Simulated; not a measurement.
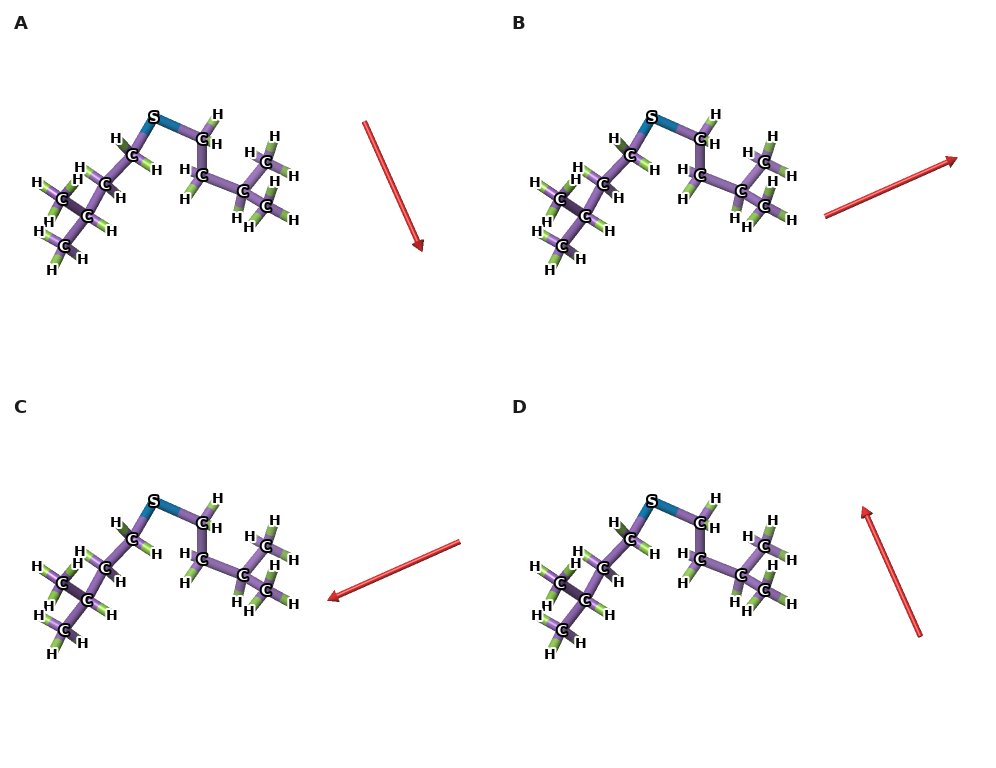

The same molecule four times, each with an arrow. The geometry was computed by an optimisation with PBE-D4/def2-SVP. No frequency run is at hand to confirm it as a minimum. Method: RKS PBE-D4/def2-SVP.

Which arrow points along the dipole moment, from the negative to the positive end?

A. The dipole moment is 1.68 D.

The run behind this (33 atoms in its input) took 9.5 s (wall time) on one NVIDIA H100 GPU, with 11 threads of AMD EPYC 7R13. The host was shared with other jobs. The program was a development build.
